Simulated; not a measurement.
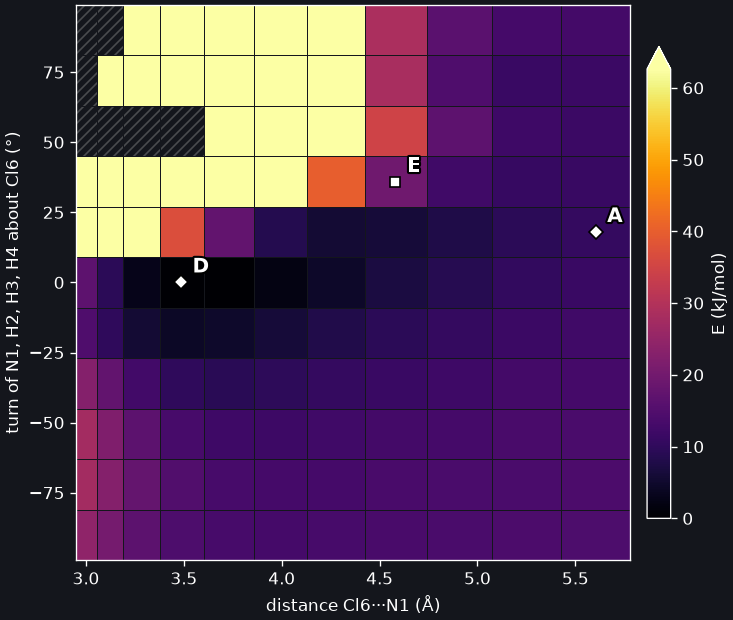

The pair H₃N···CH₃Cl. 
- The turn is about an axis along (0.95, −0.32, 0.05) in the frame of the relaxed pair, normal to the line between the partners.
- The first coordinate is: distance Cl6···N1; the second: turn of N1, H2, H3, H4 about Cl6.
- The scan uses an 11 × 11 grid. At 7 points there is no value (left out of the scan, as a rule where atoms come close).
- Points are written as (first, second).
- All energies are given in kJ/mol relative to the lowest grid point.
- Energies and slopes of some neighbouring points disagree (a jump in structure or state, or too coarse a mesh).
- Theory: RKS PBE0-D4/def2-TZVPD.

In the figure: one coloured cell a grid point, one colour for all values above the top of the scale, hatched blanks where no value was computed, lettered points.

> Is A the lowest point of the computed grid?

No. A lies 11 kJ/mol above the lowest grid point, which is at (3.485 Å, 0°).

> Rank the lettered points by energy, lowest first.

D (0 kJ/mol), A (11 kJ/mol), E (19 kJ/mol).

The run behind this (9 atoms in its input) took 7.5 min of wall time on one thread of Intel Xeon 6975P-C (Granite Rapids). Command: `dft run input.yaml --threads 1 --pin off --max-ram 2560MiB --backend cpu --events-out ev --progress --plain --runs-dir out`. The host was shared, and the program was a development build.
